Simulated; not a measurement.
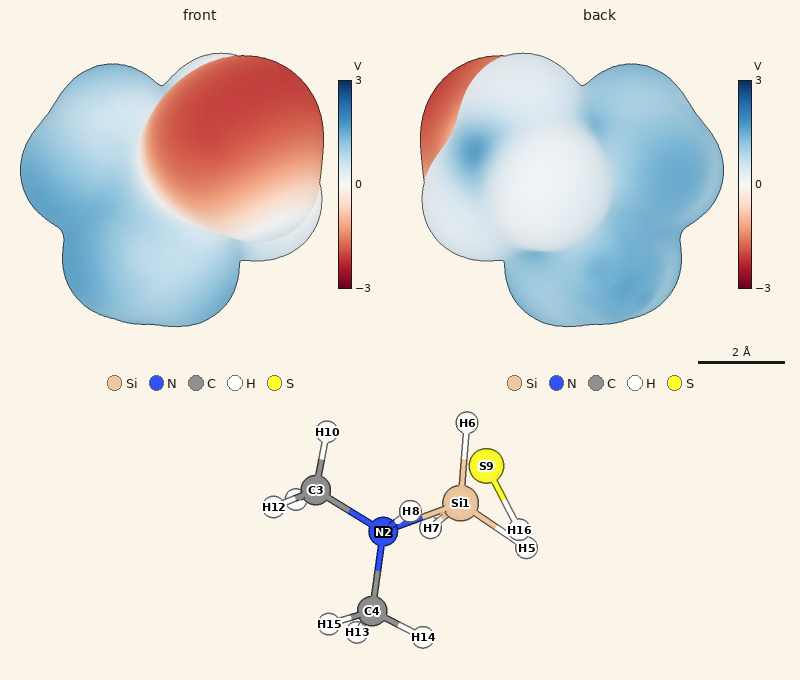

Figure 1: C₂H₁₀NSi···HS. The molecular electrostatic potential painted on the density surface at 0.002 e/bohr³, seen from the front and from behind; red is negative and blue positive. The bare structure is drawn below in the same view.

A transition-state structure; geometry: PBE0-D4/def2-TZVP.

The calculation used RKS PBE0-D4/def2-TZVPP.

Input

```
crystal:
  periodic: [false, false, false]
  atoms:
    - {symbol: Si, position_ang: [-1.293308, 0.864058, -0.216712]}
    - {symbol: N, position_ang: [0.165201, -0.205953, 0.132160]}
    - {symbol: C, position_ang: [0.181460, -0.742221, 1.494978]}
    - {symbol: C, position_ang: [0.411175, -1.216752, -0.897545]}
    - {symbol: H, position_ang: [-1.286977, 1.344782, -1.608084]}
    - {symbol: H, position_ang: [-1.528428, 1.817714, 0.879555]}
    - {symbol: H, position_ang: [-2.363548, -0.185553, -0.122565]}
    - {symbol: H, position_ang: [0.907950, 0.652923, 0.042139]}
    - {symbol: S, position_ang: [1.268901, 2.429374, -0.218040]}
    - {symbol: H, position_ang: [0.150116, 0.087547, 2.202596]}
    - {symbol: H, position_ang: [-0.675502, -1.397662, 1.667142]}
    - {symbol: H, position_ang: [1.103269, -1.304689, 1.654838]}
    - {symbol: H, position_ang: [-0.414011, -1.930418, -0.948806]}
    - {symbol: H, position_ang: [0.519965, -0.721540, -1.863353]}
    - {symbol: H, position_ang: [1.335576, -1.751369, -0.671501]}
    - {symbol: H, position_ang: [1.518164, 2.259958, -1.526801]}
basis:
  gaussian: {orbitals: def2-TZVPP}
hamiltonian: {xc: pbe0, dispersion: d4}
output: {orbitals: {seedname: orbitals}}
```

Command:

```sh
dft run in.yaml --threads 8 --pin off --events-out ev --progress --plain --max-ram 19148MiB
```

**Where is the surface potential most negative and most positive?**

The most negative region (about −2.0 V) lies over S9, the most positive (about +1.5 V) over Si1, H12, H13 and H15.

The PBE0-D4/def2-TZVPP run behind this (16 atoms in its input) took 10 s of wall time on 8 threads of Intel Xeon at 2.5 GHz. The host was shared, and the program was a development build.
